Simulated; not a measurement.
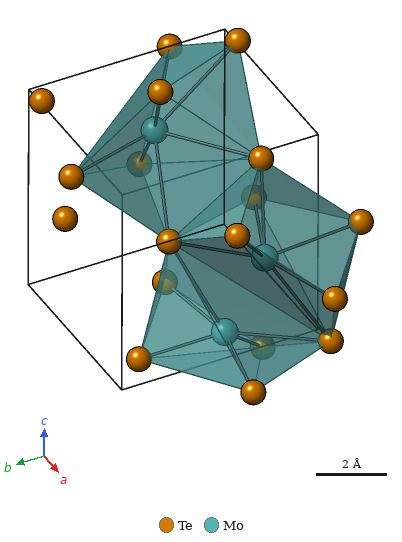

*The structure as given in the input (polyhedral view of the cell of the calculation, seen at an oblique angle; polyhedra are completed across the faces of the cell). An atom can appear more than once, as a periodic image.*

**Geometry relaxation of MoTe2 (part 1 of 3)**

The run: geometry relaxation of MoTe2 (disordered cell, 9 atoms in the cell). Method and program: DFT PBE+D3(BJ), scalar-relativistic, plane waves, PAW, no spin polarisation.

It belongs to a series of runs on one base structure; here: atoms packed at random at 1.25 times the crystal's volume.

**Input file**
```yaml
crystal:
  lattice:
    - [6.433859, 0.157429, 0.021932]
    - [0.157429, 6.390079, -0.116799]
    - [0.021932, -0.116799, 6.621436]
  atoms:
    - { symbol: Te, position: [0.7821152464, 0.6766965246, 0.3345403711] }
    - { symbol: Te, position: [0.5772442373, 0.7097731399, 0.8394960213] }
    - { symbol: Te, position: [0.7280793275, 0.1973140113, 0.5925036663] }
    - { symbol: Te, position: [0.2930033578, 0.4214201085, 0.1994518614] }
    - { symbol: Te, position: [0.0614726863, 0.9618903789, 0.9621143471] }
    - { symbol: Te, position: [0.259787088, 0.9364894239, 0.4572124931] }
    - { symbol: Mo, position: [0.5578451512, 0.0598020889, 0.1478558271] }
    - { symbol: Mo, position: [0.8206630714, 0.388532723, 0.010972423] }
    - { symbol: Mo, position: [0.1211506274, 0.4150191397, 0.675261079] }
  symmetry: { detect: false }
basis:
  ecutwfc: 420
kpoints:
  mp_grid: { grid: [2, 2, 2], shift: [0.5, 0.5, 0.5] }
hamiltonian:
  xc: pbe
  dispersion: d3bj
scf:
  occupations: { method: gaussian, width: 0.1 }
  lower_state_search: "off"
output:
  forces: true
  stress: true
  eigenvalues: true
relax:
  adjacent_minimum: "off"
  f_tol: 0.04
  max_steps: 70
  cell: { stress_tol: 0.3 }
```

Hardware: 2 threads of AMD EPYC (Zen 3), 189 GiB of memory available, shared host.

Launched with:
```bash
dft run input.yaml --threads 2 --pin off --max-ram 5120MiB --backend cpu --events-out ev --progress --plain --runs-dir out
```

**The program's output**
```
Engine: dft, x86_64-unknown-linux-gnu
Pseudopotentials: kind: paw
Pseudopotential: Te, paw, valence charge 16, recommended cutoff 420 eV (normal), Te.paw
Pseudopotential: Mo, paw, valence charge 14, recommended cutoff 420 eV (normal), Mo.paw
Functional definition: PBE
  parameter kappa = 0.804
  parameter beta = 0.06672455060314922
  exchange = pbe_x(kappa = kappa, mu = beta*pi^2/3)
  correlation = pbe_c(beta = beta)
Crystal: 9 atoms, lattice volume = 271.970 Å³
Basis set: ecut = 420 eV, 5313 PW (Γ), exchange–correlation on 90×90×90 points (8 copies of the dense FFT grid, shifted against one another)
Bands: 83, of which v1, the nominal top of the filled ones, is band 69 counted from 1 (68 counted from 0)
Symmetry: 1 space group operations
k-points: 4 of 8 (time reversal used)
Non-local potential: Te, projectors of the file, l = 0: 2, l = 1: 2, l = 2: 2, l = 3: 2
Non-local potential: Mo, projectors of the file, l = 0: 3, l = 1: 2, l = 2: 2, l = 3: 1
PAW form: soft (Blöchl's): semilocal exchange-correlation on the pseudo side does not see the compensation charge
PAW one-centre angular grid: Te, 590 points (default); XC on 64 Gauss nodes
PAW one-centre angular grid: Mo, 590 points (default); XC on 64 Gauss nodes
Initial density: superposition of atomic densities (neutral atoms: chi_scale 0, normalization atom), corrected by the library's trained network
Initial wavefunctions: pseudopotential atomic-orbital guess
Functional: x = pbe(κ = 0.804, μ = 0.2195149727645171), c = pbe(β = 0.06672455060314922)
SCF iter   1: F=—  HF=-56744.687728 eV  |F-HF|=—  |Δ(HF+E_count)|=         —  Δρ=6.16e-3  dr2=9.41e-2  ethr=1.77e-3  ⟨swp⟩=6.2  Hψ=1192  notcnv=0
preconditioner: auto → Kerker (q_TF=auto, 2.437 Å⁻¹)  [metal: Δε(μ)=0.034 eV  Ē_g=5.506 eV  σ=0.100 eV  W_gap=0.19  n_scr=76 (ndim 8)  ℏωp=16.5 eV  f_vac=0.001  D(μ)=15.68/eV (n_scr^D=160)]
SCF iter   2: F=—  HF=-56744.684660 eV  |F-HF|=—  |Δ(HF+E_count)|=   3.07e-3  Δρ=3.18e-3  dr2=2.73e-2  ethr=6.82e-5  ⟨swp⟩=2.0  Hψ=397  notcnv=0
SCF iter   3: F=—  HF=-56744.684334 eV  |F-HF|=—  |Δ(HF+E_count)|=   3.26e-4  Δρ=8.39e-4  dr2=3.41e-3  ethr=1.98e-5  ⟨swp⟩=1.8  Hψ=336  notcnv=0
SCF iter   4: F=—  HF=-56744.684250 eV  |F-HF|=—  |Δ(HF+E_count)|=   8.43e-5  Δρ=2.68e-4  dr2=2.69e-4  ethr=2.47e-6  ⟨swp⟩=2.0  Hψ=411  notcnv=0
SCF iter   5: F=—  HF=-56744.684261 eV  |F-HF|=—  |Δ(HF+E_count)|=   1.17e-5  Δρ=1.08e-4  dr2=5.40e-5  ethr=1.95e-7  ⟨swp⟩=2.0  Hψ=385  notcnv=0
SCF iter   6: F=—  HF=-56744.684113 eV  |F-HF|=—  |Δ(HF+E_count)|=   1.48e-4  Δρ=4.79e-5  dr2=7.85e-6  ethr=3.91e-8  ⟨swp⟩=2.0  Hψ=406  notcnv=0
SCF iter   7: F=—  HF=-56744.684114 eV  |F-HF|=—  |Δ(HF+E_count)|=   1.57e-7  Δρ=2.01e-5  dr2=1.29e-6  ethr=5.69e-9  ⟨swp⟩=2.0  Hψ=602  notcnv=0
SCF iter   8: F=—  HF=-56744.684114 eV  |F-HF|=—  |Δ(HF+E_count)|=   5.93e-8  Δρ=8.21e-6  dr2=2.13e-7  ethr=9.33e-10  ⟨swp⟩=2.0  Hψ=603  notcnv=0
SCF iter   9: F=-56744.684114 eV  HF=-56744.684114 eV  |F-HF|=1.01e-8  |Δ(HF+E_count)|=   7.62e-9  Δρ=3.55e-6  dr2=3.67e-8  ethr=7.25e-11  ⟨swp⟩=10.0  Hψ=1236  notcnv=0
SCF 1 converged in 9 iterations: F = -56744.684114 eV  dr2 = 3.67e-8
  greatest PAW one-centre occupation: 0.998 electrons in one spin orbital (limit 2), on the Mo atom at site 7 (counted from 0), in its partial waves of l = 0
relax step   1: F+E_penalty+E_count = -56744.68411358 eV  Δ(F+E_penalty+E_count) = +0.000e0 eV  max|allowed force component| = 1.631e0 eV/Å  Δτ_max = 0.0000 Å  P = -13.379 GPa  Ω = 271.970 Å³  (9 SCF iters, dr2 threshold 1.00e-7 eV, accepted)
Crystal: 9 atoms, lattice volume = 240.014 Å³
Basis set: ecut = 420 eV, 4703 PW (Γ), exchange–correlation on 90×90×90 points (8 copies of the dense FFT grid, shifted against one another)
Initial density: handed on by an earlier stage of this run
Initial wavefunctions: those handed on with the density
iter 1 solved again at ethr=9.42e-4 eV; its pass at ethr=3.10e-3 eV (dr2=1.30e0 eV) is discarded
SCF iter   1: F=—  HF=-56747.379568 eV  |F-HF|=—  |Δ(HF+E_count)|=         —  Δρ=1.32e-2  dr2=1.30e0  ethr=9.42e-4  ⟨swp⟩=1.0  Hψ=1545  notcnv=0
preconditioner: auto → Kerker (q_TF=auto, 2.488 Å⁻¹)  [metal: Δε(μ)=0.008 eV  Ē_g=6.130 eV  σ=0.100 eV  W_gap=0.04  n_scr=70 (ndim 8)  ℏωp=17.6 eV  f_vac=0.000  D(μ)=11.98/eV (n_scr^D=106)]
SCF iter   2: F=—  HF=-56747.307380 eV  |F-HF|=—  |Δ(HF+E_count)|=   7.22e-2  Δρ=7.02e-3  dr2=4.06e-1  ethr=9.41e-4  ⟨swp⟩=1.0  Hψ=332  notcnv=0
SCF iter   3: F=—  HF=-56747.270342 eV  |F-HF|=—  |Δ(HF+E_count)|=   3.70e-2  Δρ=1.08e-3  dr2=7.57e-3  ethr=2.94e-4  ⟨swp⟩=1.0  Hψ=332  notcnv=0
SCF iter   4: F=—  HF=-56747.270217 eV  |F-HF|=—  |Δ(HF+E_count)|=   1.25e-4  Δρ=3.76e-4  dr2=4.21e-4  ethr=5.49e-6  ⟨swp⟩=2.0  Hψ=417  notcnv=0
SCF iter   5: F=—  HF=-56747.270138 eV  |F-HF|=—  |Δ(HF+E_count)|=   7.94e-5  Δρ=1.48e-4  dr2=9.24e-5  ethr=3.05e-7  ⟨swp⟩=2.5  Hψ=525  notcnv=0
SCF iter   6: F=—  HF=-56747.270139 eV  |F-HF|=—  |Δ(HF+E_count)|=   1.67e-6  Δρ=5.41e-5  dr2=1.14e-5  ethr=6.69e-8  ⟨swp⟩=2.0  Hψ=419  notcnv=0
SCF iter   7: F=—  HF=-56747.270139 eV  |F-HF|=—  |Δ(HF+E_count)|=   3.51e-7  Δρ=2.09e-5  dr2=1.66e-6  ethr=8.28e-9  ⟨swp⟩=2.0  Hψ=437  notcnv=0
SCF iter   8: F=-56747.270139 eV  HF=-56747.270139 eV  |F-HF|=3.82e-8  |Δ(HF+E_count)|=   2.70e-8  Δρ=6.22e-6  dr2=1.44e-7  ethr=6.52e-10  ⟨swp⟩=6.0  Hψ=1285  notcnv=0
WARN: dispersion: an atom stands within reach of a switch of its C6 between two reference coordination numbers of its element: through that C6 alone, e_disp changes by 0.025 eV or more while the distances to its neighbours run over a stretch of 0.05 Å that contains this geometry (sites counted from 0 in the run's list of atoms or, in a supercell that it derives, in that cell's: here a list of 9) — site 6 (Mo): coordination number 6.532 (about 6.21 to 6.85 with every neighbour 0.05 Å farther or nearer), switch near 6.499 between the references 11.056 (weight 0.92) and 1.942 (weight 0.08), e_disp changing by some 0.20 eV. This is how the published method behaves, and the energy and the forces stay consistent. Where you compare this geometry's total energy with another's, compare their components.e_disp too, and, where the geometries are yours to choose, keep both on one side of the switch, which a site's coordination number tells: a relaxation that ends in reach of it can search the other side under relax.adjacent_minimum: search, except where no move that the cell, the constraints and the symmetry allow carries the atom there
SCF 2 converged in 8 iterations: F = -56747.270139 eV  dr2 = 1.44e-7
relax step   2: F+E_penalty+E_count = -56747.27013891 eV  Δ(F+E_penalty+E_count) = -2.586e0 eV  max|allowed force component| = 1.794e0 eV/Å  Δτ_max = 0.1285 Å  P = -2.976 GPa  Ω = 240.014 Å³  energy of the carried Pulay correction = +4.866e-3 eV  (8 SCF iters, dr2 threshold 9.00e-7 eV, accepted)
[... from here on the SCF iterations and repeated set-up lines of each step are left out, up to the last step ...]
SCF 3 converged in 7 iterations: F = -56748.223174 eV  dr2 = 1.52e-7
relax step   3: F+E_penalty+E_count = -56748.22317420 eV  Δ(F+E_penalty+E_count) = -9.530e-1 eV  max|allowed force component| = 1.473e0 eV/Å  Δτ_max = 0.1950 Å  P = -3.818 GPa  Ω = 229.252 Å³  energy of the carried Pulay correction = +6.645e-3 eV  (7 SCF iters, dr2 threshold 9.00e-7 eV, accepted)
SCF 4 converged in 6 iterations: F = -56748.803467 eV  dr2 = 4.09e-7
relax step   4: F+E_penalty+E_count = -56748.80346714 eV  Δ(F+E_penalty+E_count) = -5.803e-1 eV  max|allowed force component| = 1.548e0 eV/Å  Δτ_max = 0.1953 Å  P = +0.674 GPa  Ω = 218.610 Å³  energy of the carried Pulay correction = +8.481e-3 eV  (6 SCF iters, dr2 threshold 9.00e-7 eV, accepted)
SCF 5 converged in 7 iterations: F = -56749.297433 eV  dr2 = 1.62e-7
relax step   5: F+E_penalty+E_count = -56749.29743333 eV  Δ(F+E_penalty+E_count) = -4.940e-1 eV  max|allowed force component| = 9.493e-1 eV/Å  Δτ_max = 0.1951 Å  P = +1.051 GPa  Ω = 214.269 Å³  energy of the carried Pulay correction = +9.254e-3 eV  (7 SCF iters, dr2 threshold 9.00e-7 eV, accepted)
SCF 6 converged in 7 iterations: F = -56749.864827 eV  dr2 = 1.04e-7
relax step   6: F+E_penalty+E_count = -56749.86482675 eV  Δ(F+E_penalty+E_count) = -5.674e-1 eV  max|allowed force component| = 6.514e-1 eV/Å  Δτ_max = 0.1920 Å  P = +0.058 GPa  Ω = 211.358 Å³  energy of the carried Pulay correction = +9.779e-3 eV  (7 SCF iters, dr2 threshold 9.00e-7 eV, accepted)
SCF 7 converged in 6 iterations: F = -56750.090960 eV  dr2 = 5.74e-7
relax step   7: F+E_penalty+E_count = -56750.09095950 eV  Δ(F+E_penalty+E_count) = -2.261e-1 eV  max|allowed force component| = 2.414e0 eV/Å  Δτ_max = 0.1911 Å  P = +13.642 GPa  Ω = 208.266 Å³  energy of the carried Pulay correction = +1.034e-2 eV  (6 SCF iters, dr2 threshold 9.00e-7 eV, accepted)
SCF 8 converged in 7 iterations: F = -56750.064828 eV  dr2 = 9.08e-8
relax step   8: F+E_penalty+E_count = -56750.06482845 eV  Δ(F+E_penalty+E_count) = +2.613e-2 eV  max|allowed force component| = 1.203e0 eV/Å  Δτ_max = 0.1950 Å  P = -1.266 GPa  Ω = 219.149 Å³  energy of the carried Pulay correction = +8.386e-3 eV  (7 SCF iters, dr2 threshold 9.00e-7 eV, rejected (line search))
SCF 9 converged in 9 iterations: F = -56750.286322 eV  dr2 = 3.21e-10
relax step   9: F+E_penalty+E_count = -56750.28632173 eV  Δ(F+E_penalty+E_count) = -1.954e-1 eV  max|allowed force component| = 5.802e-1 eV/Å  Δτ_max = 0.0948 Å  P = -1.451 GPa  Ω = 216.579 Å³  energy of the carried Pulay correction = +8.841e-3 eV  (9 SCF iters, accepted)
SCF 10 converged in 6 iterations: F = -56750.373853 eV  dr2 = 1.43e-7
relax step  10: F+E_penalty+E_count = -56750.37385335 eV  Δ(F+E_penalty+E_count) = -8.753e-2 eV  max|allowed force component| = 6.186e-1 eV/Å  Δτ_max = 0.0803 Å  P = -0.954 GPa  Ω = 216.885 Å³  energy of the carried Pulay correction = +8.787e-3 eV  (6 SCF iters, dr2 threshold 9.00e-7 eV, accepted)
SCF 11 converged in 6 iterations: F = -56750.590445 eV  dr2 = 2.60e-7
relax step  11: F+E_penalty+E_count = -56750.59044461 eV  Δ(F+E_penalty+E_count) = -2.166e-1 eV  max|allowed force component| = 2.965e-1 eV/Å  Δτ_max = 0.1500 Å  P = -0.388 GPa  Ω = 215.564 Å³  energy of the carried Pulay correction = +9.022e-3 eV  (6 SCF iters, dr2 threshold 9.00e-7 eV, accepted)
SCF 12 converged in 6 iterations: F = -56750.634665 eV  dr2 = 2.19e-7
relax step  12: F+E_penalty+E_count = -56750.63466532 eV  Δ(F+E_penalty+E_count) = -4.422e-2 eV  max|allowed force component| = 3.922e-1 eV/Å  Δτ_max = 0.1646 Å  P = +0.707 GPa  Ω = 213.359 Å³  energy of the carried Pulay correction = +9.417e-3 eV  (6 SCF iters, dr2 threshold 9.00e-7 eV, accepted)
SCF 13 converged in 6 iterations: F = -56750.567179 eV  dr2 = 3.72e-7
relax step  13: F+E_penalty+E_count = -56750.56717942 eV  Δ(F+E_penalty+E_count) = +6.749e-2 eV  max|allowed force component| = 4.025e-1 eV/Å  Δτ_max = 0.2000 Å  P = -1.103 GPa  Ω = 213.567 Å³  energy of the carried Pulay correction = +9.380e-3 eV  (6 SCF iters, dr2 threshold 9.00e-7 eV, rejected (line search))
SCF 14 converged in 8 iterations: F = -56750.708039 eV  dr2 = 8.05e-10
relax step  14: F+E_penalty+E_count = -56750.70803860 eV  Δ(F+E_penalty+E_count) = -7.337e-2 eV  max|allowed force component| = 2.922e0 eV/Å  Δτ_max = 0.0974 Å  P = +8.674 GPa  Ω = 213.205 Å³  energy of the carried Pulay correction = +9.445e-3 eV  (8 SCF iters, accepted)
SCF 15 converged in 6 iterations: F = -56750.672717 eV  dr2 = 1.91e-7
relax step  15: F+E_penalty+E_count = -56750.67271719 eV  Δ(F+E_penalty+E_count) = +3.532e-2 eV  max|allowed force component| = 6.357e-1 eV/Å  Δτ_max = 0.0981 Å  P = -3.073 GPa  Ω = 220.094 Å³  energy of the carried Pulay correction = +8.221e-3 eV  (6 SCF iters, dr2 threshold 9.00e-7 eV, rejected (line search))
SCF 16 converged in 8 iterations: F = -56750.716128 eV  dr2 = 3.83e-10
relax step  16: F+E_penalty+E_count = -56750.71612768 eV  Δ(F+E_penalty+E_count) = -8.089e-3 eV  max|allowed force component| = 3.519e-1 eV/Å  Δτ_max = 0.0475 Å  P = -1.500 GPa  Ω = 216.970 Å³  energy of the carried Pulay correction = +8.771e-3 eV  (8 SCF iters, accepted)
SCF 17 converged in 6 iterations: F = -56750.743293 eV  dr2 = 3.44e-8
relax step  17: F+E_penalty+E_count = -56750.74329255 eV  Δ(F+E_penalty+E_count) = -2.716e-2 eV  max|allowed force component| = 3.521e-1 eV/Å  Δτ_max = 0.0496 Å  P = -1.826 GPa  Ω = 216.957 Å³  energy of the carried Pulay correction = +8.774e-3 eV  (6 SCF iters, dr2 threshold 9.00e-7 eV, accepted)
SCF 18 converged in 6 iterations: F = -56750.813364 eV  dr2 = 7.48e-8
relax step  18: F+E_penalty+E_count = -56750.81336408 eV  Δ(F+E_penalty+E_count) = -7.007e-2 eV  max|allowed force component| = 3.167e-1 eV/Å  Δτ_max = 0.0750 Å  P = -1.355 GPa  Ω = 215.264 Å³  energy of the carried Pulay correction = +9.075e-3 eV  (6 SCF iters, dr2 threshold 9.00e-7 eV, accepted)
SCF 19 converged in 6 iterations: F = -56750.705012 eV  dr2 = 1.95e-7
relax step  19: F+E_penalty+E_count = -56750.70501240 eV  Δ(F+E_penalty+E_count) = +1.084e-1 eV  max|allowed force component| = 5.673e-1 eV/Å  Δτ_max = 0.1097 Å  P = +0.274 GPa  Ω = 211.835 Å³  energy of the carried Pulay correction = +9.693e-3 eV  (6 SCF iters, dr2 threshold 9.00e-7 eV, rejected (line search))
SCF 20 converged in 8 iterations: F = -56750.848323 eV  dr2 = 4.07e-10
relax step  20: F+E_penalty+E_count = -56750.84832348 eV  Δ(F+E_penalty+E_count) = -3.496e-2 eV  max|allowed force component| = 4.490e0 eV/Å  Δτ_max = 0.0486 Å  P = +12.964 GPa  Ω = 213.351 Å³  energy of the carried Pulay correction = +9.419e-3 eV  (8 SCF iters, accepted)
SCF 21 converged in 6 iterations: F = -56750.895614 eV  dr2 = 2.79e-8
relax step  21: F+E_penalty+E_count = -56750.89561440 eV  Δ(F+E_penalty+E_count) = -4.729e-2 eV  max|allowed force component| = 4.187e-1 eV/Å  Δτ_max = 0.0350 Å  P = -0.488 GPa  Ω = 214.284 Å³  energy of the carried Pulay correction = +9.251e-3 eV  (6 SCF iters, dr2 threshold 9.00e-7 eV, accepted)
SCF 22 converged in 6 iterations: F = -56750.951482 eV  dr2 = 5.88e-8
relax step  22: F+E_penalty+E_count = -56750.95148187 eV  Δ(F+E_penalty+E_count) = -5.587e-2 eV  max|allowed force component| = 5.465e-1 eV/Å  Δτ_max = 0.0575 Å  P = -0.281 GPa  Ω = 214.476 Å³  energy of the carried Pulay correction = +9.216e-3 eV  (6 SCF iters, dr2 threshold 9.00e-7 eV, accepted)
SCF 23 converged in 6 iterations: F = -56751.003721 eV  dr2 = 2.69e-7
relax step  23: F+E_penalty+E_count = -56751.00372078 eV  Δ(F+E_penalty+E_count) = -5.224e-2 eV  max|allowed force component| = 5.712e-1 eV/Å  Δτ_max = 0.1011 Å  P = +0.522 GPa  Ω = 215.127 Å³  energy of the carried Pulay correction = +9.100e-3 eV  (6 SCF iters, dr2 threshold 9.00e-7 eV, accepted)
SCF 24 converged in 6 iterations: F = -56751.124498 eV  dr2 = 4.74e-7
relax step  24: F+E_penalty+E_count = -56751.12449763 eV  Δ(F+E_penalty+E_count) = -1.208e-1 eV  max|allowed force component| = 4.937e-1 eV/Å  Δτ_max = 0.1898 Å  P = -0.775 GPa  Ω = 218.420 Å³  energy of the carried Pulay correction = +8.515e-3 eV  (6 SCF iters, dr2 threshold 9.00e-7 eV, accepted)
SCF 25 converged in 6 iterations: F = -56751.350375 eV  dr2 = 1.32e-7
relax step  25: F+E_penalty+E_count = -56751.35037506 eV  Δ(F+E_penalty+E_count) = -2.259e-1 eV  max|allowed force component| = 7.776e-1 eV/Å  Δτ_max = 0.0919 Å  P = +0.886 GPa  Ω = 219.114 Å³  energy of the carried Pulay correction = +8.393e-3 eV  (6 SCF iters, dr2 threshold 9.00e-7 eV, accepted)
SCF 26 converged in 6 iterations: F = -56751.561522 eV  dr2 = 1.69e-8
relax step  26: F+E_penalty+E_count = -56751.56152182 eV  Δ(F+E_penalty+E_count) = -2.111e-1 eV  max|allowed force component| = 1.108e0 eV/Å  Δτ_max = 0.0334 Å  P = +5.909 GPa  Ω = 219.555 Å³  energy of the carried Pulay correction = +8.315e-3 eV  (6 SCF iters, dr2 threshold 9.00e-7 eV, accepted)
SCF 27 converged in 6 iterations: F = -56751.199451 eV  dr2 = 8.65e-7
relax step  27: F+E_penalty+E_count = -56751.19945132 eV  Δ(F+E_penalty+E_count) = +3.621e-1 eV  max|allowed force component| = 1.029e0 eV/Å  Δτ_max = 0.1881 Å  P = -3.705 GPa  Ω = 225.970 Å³  energy of the carried Pulay correction = +7.203e-3 eV  (6 SCF iters, dr2 threshold 9.00e-7 eV, rejected (line search))
SCF 28 converged in 8 iterations: F = -56751.367239 eV  dr2 = 2.35e-9
relax step  28: F+E_penalty+E_count = -56751.36723872 eV  Δ(F+E_penalty+E_count) = +1.943e-1 eV  max|allowed force component| = 1.153e0 eV/Å  Δτ_max = 0.0916 Å  P = +0.374 GPa  Ω = 222.006 Å³  energy of the carried Pulay correction = +7.887e-3 eV  (8 SCF iters, rejected (line search))
SCF 29 converged in 7 iterations: F = -56751.523149 eV  dr2 = 2.92e-9
relax step  29: F+E_penalty+E_count = -56751.52314920 eV  Δ(F+E_penalty+E_count) = +3.837e-2 eV  max|allowed force component| = 3.385e-1 eV/Å  Δτ_max = 0.0438 Å  P = -3.710 GPa  Ω = 224.357 Å³  energy of the carried Pulay correction = +7.480e-3 eV  (7 SCF iters, rejected (line search))
SCF 30 converged in 7 iterations: F = -56751.586145 eV  dr2 = 2.05e-9
relax step  30: F+E_penalty+E_count = -56751.58614510 eV  Δ(F+E_penalty+E_count) = -2.462e-2 eV  max|allowed force component| = 4.844e-1 eV/Å  Δτ_max = 0.0219 Å  P = -2.803 GPa  Ω = 221.387 Å³  energy of the carried Pulay correction = +7.995e-3 eV  (7 SCF iters, accepted)
SCF 31 converged in 6 iterations: F = -56751.464007 eV  dr2 = 1.61e-8
relax step  31: F+E_penalty+E_count = -56751.46400715 eV  Δ(F+E_penalty+E_count) = +1.221e-1 eV  max|allowed force component| = 3.877e0 eV/Å  Δτ_max = 0.0352 Å  P = +8.974 GPa  Ω = 220.034 Å³  energy of the carried Pulay correction = +8.231e-3 eV  (6 SCF iters, dr2 threshold 9.00e-7 eV, rejected (line search))
SCF 32 converged in 7 iterations: F = -56751.605279 eV  dr2 = 7.49e-10
relax step  32: F+E_penalty+E_count = -56751.60527897 eV  Δ(F+E_penalty+E_count) = -1.913e-2 eV  max|allowed force component| = 3.881e-1 eV/Å  Δτ_max = 0.0173 Å  P = -2.494 GPa  Ω = 220.960 Å³  energy of the carried Pulay correction = +8.069e-3 eV  (7 SCF iters, accepted)
SCF 33 converged in 6 iterations: F = -56751.560897 eV  dr2 = 1.91e-8
relax step  33: F+E_penalty+E_count = -56751.56089655 eV  Δ(F+E_penalty+E_count) = +4.438e-2 eV  max|allowed force component| = 3.628e0 eV/Å  Δτ_max = 0.0500 Å  P = +20.813 GPa  Ω = 219.417 Å³  energy of the carried Pulay correction = +8.339e-3 eV  (6 SCF iters, dr2 threshold 9.00e-7 eV, rejected (line search))
SCF 34 converged in 7 iterations: F = -56751.618339 eV  dr2 = 1.18e-9
```

Cost: the PBE+D3(BJ) cell relaxation behind this (9 atoms in its input) took 7.6 min (wall time) on 2 threads of AMD EPYC (Zen 3). The machine was shared, and the program was a development build.
